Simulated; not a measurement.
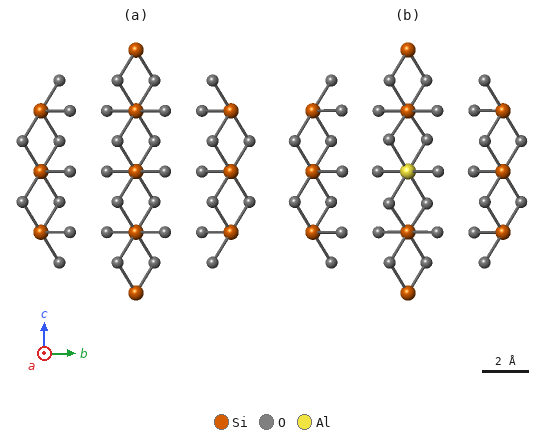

Left: perfect SiO₂. Right: the same region with one point defect, after relaxing the atoms in a supercell of 72 sites. Style: ball-and-stick. Shown: the atoms within 5.4 Å of one point, in a slice 3.4 Å thick across the line of sight, along the a axis.

All numbers below come from an electronic-structure code, DFT, HSE06, PAW, plane waves. (plane-wave cutoff 420 eV; k-point mesh 1 × 1 × 1; mesh shifted by (0.25, 0.25, 0.25); no spin polarisation) Fermi-Dirac smearing of 0.01 eV. A uniform background neutralises the charged cell. The axes drawn are those of the host's conventional cell.

Q: Which defect is it?

A: A silicon atom is replaced by aluminium.

The charge state of the cell is −1.

Q: How does the lattice respond?

A: In the host the Si atom has 6 O at 1.77 to 1.81 Å; the Al atom ends with 6 O at 1.84 to 1.88 Å. Of the host's atoms, an oxygen atom moves furthest from its site, by 0.08 Å.

Limits of the set-up: the periodic images lie only 8.0 Å apart, so the values are limited by the cell's size; the cell is charged, on a uniform background, and energies carry no finite-size correction.

The HSE06 relaxation behind this (72 atoms in its input) took 19 s (wall time) on one NVIDIA GB300 GPU, with 8 threads of Arm Neoverse V2. Launch command: `dft run in.yaml --threads 8 --pin off --max-ram 118750MiB --runs-dir r --events-out ev --progress --plain --backend cuda --devices 0,`. The machine was shared, so the time is rough. The program was a development build.
